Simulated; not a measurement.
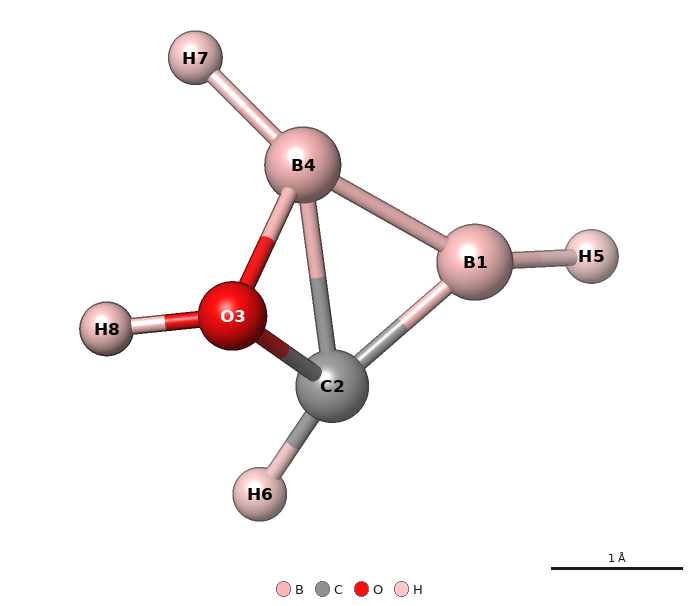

Orthographic view. Distant atoms are faded towards the background colour. Computed geometry: PBE0-D4/def2-TZVP optimisation. No frequency run is at hand to confirm it as a minimum.

Write a Z-matrix (Å, degrees) in the order of the atom numbers, with these reference atoms: 2 to 1; 3 to 2, 1; 4 to 3, 2, 1; 5 to 1, 2, 3; 6 to 2, 1, 5; 7 to 4, 3, 2; 8 to 3, 2, 6.

```
B  
C    1   1.454
O    2   1.530   1   104.3
B    3   1.543   2    68.8   1    36.1
H    1   1.184   2   132.1   3   178.8
H    2   1.085   1   145.8   5   -13.6
H    4   1.192   3   114.0   2   129.7
H    3   0.972   2   111.4   6   -31.7
```

The PBE0-D4/def2-TZVP run behind this (8 atoms in its input) needed 22 s of wall time on 2 threads of Intel Xeon Platinum 8375C. The host was shared with other jobs. The program was a development build.
